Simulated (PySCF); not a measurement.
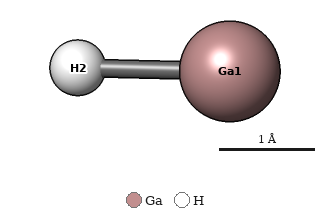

*The input geometry (ball-and-stick view, seen at a tilt; atoms are numbered from 1 in the order of the input). Sticks mark near contacts.*

## Frequency calculation, with input and output: GaH

System: GaH.
Method: RKS-based PBE0, Ga def2-TZVPD, H def2-TZVPD; non-relativistic Hamiltonian; density fitting (PySCF 2.14.0).

**Input**
```python
from pyscf import gto, scf, dft
mol = gto.M(atom='''
Ga    -0.000000    -0.000000    -0.024228
H      0.000000     0.000000     1.656981''',
    basis={'Ga': 'def2-TZVPD', 'H': 'def2-TZVPD'},
    charge=0, spin=0)
mf = dft.RKS(mol, xc='PBE0')
mf.grids.atom_grid = (75, 302)
aux = {'Ga': 'def2-universal-JKFIT', 'H': 'def2-universal-JKFIT'}
mf = mf.density_fit(auxbasis=aux)
mf.conv_tol = 1e-09
mf.diis_space = 10
mf.max_cycle = 60
mf.verbose = 4
mf.kernel()
```

The script is an equivalent of the set-up of the self-consistent field. The run itself was carried out by a driver, which started from the orbitals of the step before it where there was one and computed the further properties.

Launched with:
```bash
OMP_NUM_THREADS=2 python axn.py task.json out
```

**What the program printed**
```
init E= -1925.15852037669
  HOMO = -0.218266882220342  LUMO = -0.0627629391082751  gap/eV = 4.23148
cycle= 1 E= -1925.1585203767  delta_E= -4.32e-12  |g|= 1.3e-06  |ddm|= 1.04e-06
  HOMO = -0.218266929310089  LUMO = -0.0627629968222835  gap/eV = 4.23148
Extra cycle  E= -1925.15852037669  delta_E= 6.82e-12  |g|= 1.77e-06  |ddm|= 1.26e-06
converged SCF energy = -1925.15852037669
```

**Summary**

- outcome: converged
- total energy: −1925.158520 hartree
- HOMO: −5.94 eV
- LUMO: −1.71 eV
- zero-point energy: 0.003647 hartree
- dipole moment: 0.38 D
- wavenumbers, lowest and highest: 1601 cm⁻¹
- hardware: 2 threads of Arm Neoverse V1, 24 GiB of memory available, shared host
- wall time: 3.5 s (CPU time 6.1 s)
- peak memory: 0.53 GiB
